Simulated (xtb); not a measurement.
Single-point calculation, with input and output: CH4N2S

CH4N2S, SMILES N=C(N)S, computed with GFN2-xTB, GBSA solvent dmso (xtb 6.7.1).

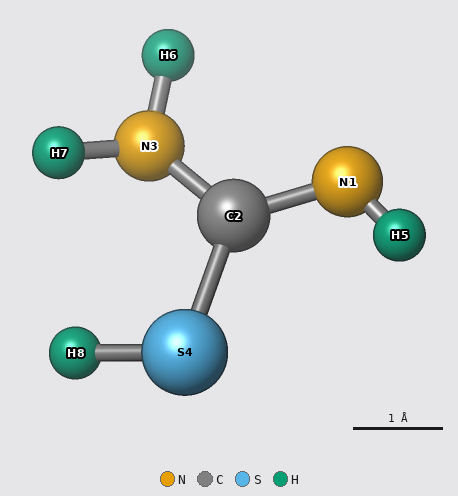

*The structure as given in the input (ball-and-stick view, seen at a tilt; atoms are numbered from 1 in the order of the input).*

Bond lengths as drawn: C–N 1.34 to 1.35 Å, C–S 1.73 Å, H–N 0.89 to 1.09 Å and H–S 1.34 Å.

## Input (coord)
```
$coord angs
    -0.9596700     1.2587920    -0.4407310  N
    -0.2735800     0.1324070    -0.1755130  C
     0.8372670     0.1793000     0.5644770  N
    -0.7907100    -1.4634220    -0.5783520  S
    -1.7260730     1.1427030    -0.8807370  H
     1.2957370     1.1336410     0.8356560  H
     1.6004900    -0.5937900     0.4677410  H
    -0.0095900    -2.1910630     0.2331380  H
$end
```

## File input.inp
```
$chrg 0
$spin 0
$end
```

Run as:
```bash
xtb coord --acc 10 -I input.inp --wbo --dipole --gbsa dmso --gfn 2 > coord.out
```

## Log
```
* xtb version 6.7.1
   ID    Z sym.   atoms
    1    7 N      1, 3
    2    6 C      2
    3   16 S      4
    4    1 H      5-8

           -------------------------------------------------
          |                Calculation Setup                |
           -------------------------------------------------

          program call               : xtb coord --acc 10 -I input.inp --wbo --dipole --gbsa dmso --gfn 2
          coordinate file            : coord
          omp threads                :                     1

           -------------------------------------------------
          |                 G F N 2 - x T B                 |
           -------------------------------------------------

      * Hamiltonian:
        H0-scaling (s, p, d)           1.850000    2.230000    2.230000
        zeta-weighting                 0.500000
      * Dispersion:
        s8                             2.700000
        a1                             0.520000
        a2                             5.000000
        s9                             5.000000
      * Repulsion:
        kExp                           1.500000    1.000000
        rExp                           1.000000
      * Coulomb:
        alpha                          2.000000
        third order                    shell-resolved
        anisotropic                    true
        a3                             3.000000
        a5                             4.000000
        cn-shift                       1.200000
        cn-exp                         4.000000
        max-rad                        5.000000

      * Solvation model:               GBSA
        Solvent                        dmso
        Parameter file                 internal GFN2-xTB/GBSA
        Dielectric constant                4.6680E+01
        Reference state                gsolv [1 M gas/solution]
        Free energy shift                  5.1617E-03 Eh       3.2390E+00 kcal/mol
        Temperature                        2.9815E+02 K
        Density                            1.1000E+00 kg/L
        Solvent mass                       7.8130E+01 g/mol
        Interaction kernel             Still
        Born radius scaling (c1)           1.6395E+00
        Born radii integrator          GBOBC
        Born offset                        2.2292E-03 a0       4.2127E-03 AA
        H-bond correction              true
        Ion screening                  false
        Surface tension                    1.0000E-05 Eh       1.5569E+01 dyn/cm
        Grid points                               230 per atom

          ...................................................
          :                      SETUP                      :
          :.................................................:
          :  # basis functions                  26          :
          :  # atomic orbitals                  25          :
          :  # shells                           13          :
          :  # electrons                        24          :
          :  max. iterations                   250          :
          :  Hamiltonian                  GFN2-xTB          :
          :  restarted?                      false          :
          :  GBSA solvation                   true          :
          :  PC potential                    false          :
          :  electronic temp.          300.0000000     K    :
          :  accuracy                   10.0000000          :
          :  -> integral cutoff          0.2000000E+02      :
          :  -> integral neglect         0.1000000E-06      :
          :  -> SCF convergence          0.1000000E-04 Eh   :
          :  -> wf. convergence          0.1000000E-02 e    :
          :  Broyden damping             0.4000000          :
          :  net charge                          0          :
          :  unpaired electrons                  0          :
          ...................................................

 iter      E             dE          RMSdq      gap      omega  full diag
   1    -13.3509464 -0.133509E+02  0.461E+00    4.04       0.0  T
   2    -13.3670460 -0.160996E-01  0.252E+00    4.18       1.0  T
   3    -13.3676162 -0.570226E-03  0.906E-01    4.23       1.0  T
   4    -13.3685489 -0.932653E-03  0.316E-01    4.01       1.0  T
   5    -13.3688794 -0.330519E-03  0.166E-01    4.08       1.0  T
   6    -13.3689401 -0.606518E-04  0.396E-02    4.05       1.0  T
   7    -13.3689410 -0.970596E-06  0.119E-02    4.05       3.0  T
   8    -13.3689411 -0.680906E-07  0.487E-03    4.05       7.3  T
   9    -13.3689411 -0.289473E-07  0.237E-03    4.06      14.9  T

   *** convergence criteria satisfied after 9 iterations ***

         #    Occupation            Energy/Eh            Energy/eV
      -------------------------------------------------------------
         1        2.0000           -0.7296740             -19.8554
       ...           ...                  ...                  ...
         6        2.0000           -0.5187468             -14.1158
         7        2.0000           -0.5024847             -13.6733
         8        2.0000           -0.4844360             -13.1822
         9        2.0000           -0.4639941             -12.6259
        10        2.0000           -0.3998669             -10.8809
        11        2.0000           -0.3791157             -10.3163
        12        2.0000           -0.3724831             -10.1358 (HOMO)
        13                         -0.2234464              -6.0803 (LUMO)
        14                         -0.1965702              -5.3489
        15                         -0.1320030              -3.5920
        16                         -0.0607538              -1.6532
        17                         -0.0261762              -0.7123
       ...                                ...                  ...
        25                          0.5915123              16.0959
      -------------------------------------------------------------
                  HL-Gap            0.1490367 Eh            4.0555 eV
             Fermi-level           -0.2979648 Eh           -8.1080 eV

 SCC (total)                   0 d,  0 h,  0 min,  0.006 sec
 SCC setup                      ...        0 min,  0.000 sec (  4.736%)
 Dispersion                     ...        0 min,  0.000 sec (  0.891%)
 classical contributions        ...        0 min,  0.000 sec (  0.286%)
 integral evaluation            ...        0 min,  0.001 sec ( 16.289%)
 iterations                     ...        0 min,  0.003 sec ( 51.167%)
 molecular gradient             ...        0 min,  0.001 sec ( 25.149%)
 printout                       ...        0 min,  0.000 sec (  1.221%)

         :::::::::::::::::::::::::::::::::::::::::::::::::::::
         ::                     SUMMARY                     ::
         :::::::::::::::::::::::::::::::::::::::::::::::::::::
         :: total energy             -13.226094605371 Eh    ::
         :: total w/o Gsasa/hb       -13.212483385858 Eh    ::
         :: gradient norm              0.289164369695 Eh/a0 ::
         :: HOMO-LUMO gap              4.055495271176 eV    ::
         ::.................................................::
         :: SCC energy               -13.368939700173 Eh    ::
         :: -> isotropic ES            0.041945677169 Eh    ::
         :: -> anisotropic ES          0.001601024884 Eh    ::
         :: -> anisotropic XC          0.009789528193 Eh    ::
         :: -> dispersion             -0.004065747547 Eh    ::
         :: -> Gsolv                  -0.019016737283 Eh    ::
         ::    -> Gelec               -0.005405517769 Eh    ::
         ::    -> Gsasa               -0.010631027243 Eh    ::
         ::    -> Ghb                 -0.008141930416 Eh    ::
         ::    -> Gshift               0.005161738145 Eh    ::
         :: repulsion energy           0.142845094802 Eh    ::
         :: add. restraining           0.000000000000 Eh    ::
         :: total charge               0.000000000000 e     ::
         :::::::::::::::::::::::::::::::::::::::::::::::::::::

           -------------------------------------------------
          |                Property Printout                |
           -------------------------------------------------

    * Orbital Energies and Occupations

         #    Occupation            Energy/Eh            Energy/eV
      -------------------------------------------------------------
         1        2.0000           -0.7296740             -19.8554
         2        2.0000           -0.6540282             -17.7970
         3        2.0000           -0.6152610             -16.7421
         4        2.0000           -0.5666056             -15.4181
         5        2.0000           -0.5484818             -14.9250
         6        2.0000           -0.5187468             -14.1158
         7        2.0000           -0.5024847             -13.6733
         8        2.0000           -0.4844360             -13.1822
         9        2.0000           -0.4639941             -12.6259
        10        2.0000           -0.3998669             -10.8809
        11        2.0000           -0.3791157             -10.3163
        12        2.0000           -0.3724831             -10.1358 (HOMO)
        13                         -0.2234464              -6.0803 (LUMO)
        14                         -0.1965702              -5.3489
        15                         -0.1320030              -3.5920
        16                         -0.0607538              -1.6532
        17                         -0.0261762              -0.7123
        18                         -0.0073738              -0.2007
        19                          0.0348224               0.9476
        20                          0.0744564               2.0261
        21                          0.2610927               7.1047
        22                          0.2810199               7.6469
        23                          0.4280893              11.6489
       ...                                ...                  ...
        25                          0.5915123              16.0959
      -------------------------------------------------------------
                  HL-Gap            0.1490367 Eh            4.0555 eV
             Fermi-level           -0.2979648 Eh           -8.1080 eV

     #   Z          covCN         q      C6AA      α(0)
     1   7 N        1.803    -0.472    33.470     8.571
     2   6 C        2.795     0.220    23.358     7.917
     3   7 N        2.713    -0.289    27.449     7.781
     4  16 S        2.016    -0.300   154.048    20.890
     5   1 H        0.862     0.171     1.266     1.763
     6   1 H        0.849     0.231     0.961     1.536
     7   1 H        0.850     0.217     1.027     1.588
     8   1 H        0.922     0.221     0.997     1.561

 Mol. C6AA /au·bohr⁶  :       1044.134349
 Mol. C8AA /au·bohr⁸  :      31884.821057
 Mol. α(0) /au        :         51.607004

Wiberg/Mayer (AO) data.
largest (>0.10) Wiberg bond orders for each atom

 ---------------------------------------------------------------------------
     #   Z sym  total        # sym  WBO       # sym  WBO       # sym  WBO
 ---------------------------------------------------------------------------
     1   7 N    2.949 --     2 C    1.647     5 H    0.953     3 N    0.161
                             4 S    0.151
     2   6 C    3.954 --     1 N    1.647     3 N    1.271     4 S    1.022
     3   7 N    3.330 --     2 C    1.271     7 H    0.921     6 H    0.916
                             1 N    0.161
     4  16 S    2.180 --     2 C    1.022     8 H    0.927     1 N    0.151
     5   1 H    0.971 --     1 N    0.953
     6   1 H    0.947 --     3 N    0.916
     7   1 H    0.953 --     3 N    0.921
     8   1 H    0.951 --     4 S    0.927
 ---------------------------------------------------------------------------

Topologies differ in total number of bonds
Writing topology from bond orders to xtbtopo.mol

molecular dipole:
                 x           y           z       tot (Debye)
 q only:        1.391      -0.631       0.709
   full:        1.475      -0.737       0.622       4.479
molecular quadrupole (traceless):
                xx          xy          yy          xz          yz          zz
 q only:        1.692      -0.146      -0.340       1.121      -0.818      -1.351
  q+dip:        4.027      -1.005      -2.706       1.540      -1.638      -1.320
   full:        3.867      -0.886      -2.719       1.681      -1.706      -1.148

           -------------------------------------------------
          | TOTAL ENERGY              -13.226094605371 Eh   |
          | GRADIENT NORM               0.289164369695 Eh/α |
          | HOMO-LUMO GAP               4.055495271176 eV   |
           -------------------------------------------------

------------------------------------------------------------------------
------------------------------------------------------------------------
 total:
 *  cpu-time:     0 d,  0 h,  0 min,  0.017 sec
 * ratio c/w:     1.000 speedup
 SCF:
 *  cpu-time:     0 d,  0 h,  0 min,  0.006 sec
 * ratio c/w:     1.000 speedup
```

## Standard error
```
normal termination of xtb
```

## Key numbers

| quantity | value |
| --- | --- |
| outcome | converged |
| electrons treated | 24 |
| total energy | −13.226095 hartree |
| dispersion energy | −0.004066 hartree |
| solvation energy | −0.019017 hartree |
| basis functions | 26 |
| HOMO | −10.14 eV |
| LUMO | −6.08 eV |
| dipole moment | 4.48 D |
| hardware | 1 thread of Intel Xeon (Sapphire Rapids), 16 GiB of memory available, shared host |
| peak memory | 0.067 GiB |

Settings chosen away from the usual ones: method = gfn2-xtb; task = energy; x = {"accuracy": 10}; geo = {"prev": 1, "rattle": 0.05}; partner = rattled; sm = GBSA; solvent = dmso. These settings are looser than, or depart from, a standard set-up, so the numbers are not reference values for this system.
